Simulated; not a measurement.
# 1T-PbClBr monolayer from above and from the side

1T-PbClBr monolayer; a = 4.361 Å in the plane. This is the relaxed structure, by PBE with D3(BJ) dispersion.

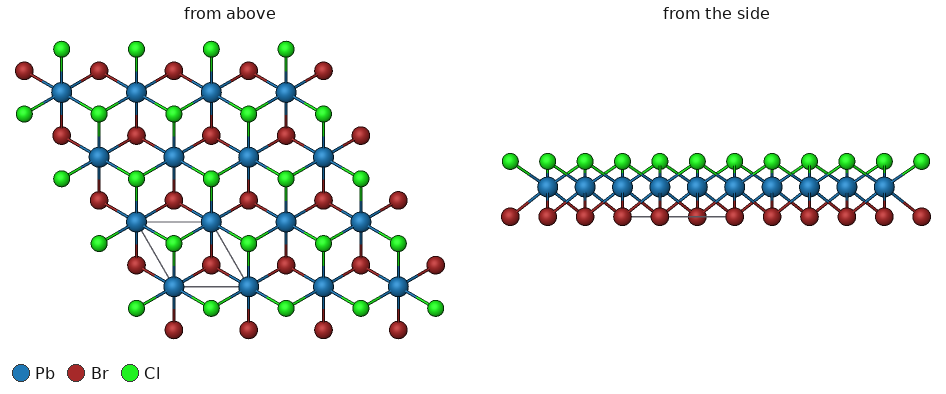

From bottom to top the planes hold Br, Pb, Cl, and the layer measures 3.22 Å from the lowest to the highest nuclei. Each Pb has three Br and three Cl neighbours, three at 2.93 Å and three at 3.06 Å, at the corners of an octahedron. Seen from above, the upper and lower neighbours of Pb show at different places, turned by about 60°, which tells the octahedron from a prism.

Measured cost: 31 s on 4 threads of Intel Xeon 6975P-C (Granite Rapids), shared host (cell relaxation, PBE-D3(BJ), PbBrCl, 3 atoms, k-mesh 12×12×1, cutoff 420 eV).
